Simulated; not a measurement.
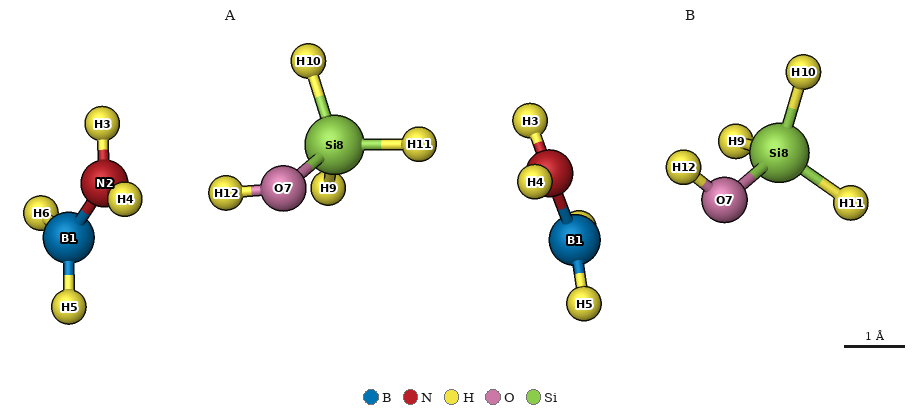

Two geometries of BSiNH₈O, drawn at one scale. One is the start of a relaxation, the other its converged end. A ball-and-stick model, seen at a tilt.

Computed with RKS B3LYP/6-31G* in the program. Settings: no spin polarisation; force threshold 0.03 eV/Å; at most 50 steps.

Which of the two is the end point?

Structure A is the relaxed one. The run was meant to prepare an end point of a later path (reaction) calculation, from a guessed geometry; whether the relaxed structure still is that end point isn't judged here. The largest move after the best rigid fit is that of H6, 1.34 Å. By element the largest moves are H 1.34 Å, B 0.77 Å, O 0.40 Å, N 0.31 Å, Si 0.30 Å. Among the contacts that change: B1–N2 1.477 → 1.402 Å, O7–H12 0.987 → 0.974 Å, O7–Si8 1.668 → 1.661 Å. Over 30 accepted moves (34 points after the start) the energy falls by 5.13 kcal/mol. The largest force component goes from 2.2 to 0.027 eV/Å. The line search rejected the trial steps at points 17, 23, 29, 30 of the run, counted from 0. The forces were under the threshold at step 12 (counted from 0), but the run went on from there.

Limits of the set-up: the start holds two separate molecules, 2.3 Å apart at their closest, whose relative position is a soft coordinate and is computed without a dispersion correction.

Time and hardware: the B3LYP/6-31G* relaxation behind this (12 atoms in its input) needed 1.9 min of wall time on one thread of Arm Neoverse V2, with a peak memory of 0.15 GiB. Launch command: `dft run input.yaml --threads 1 --pin off --max-ram 2048MiB --backend cpu --events-out ev --progress --plain --runs-dir out`. The host was shared with other jobs. The program was a development build.
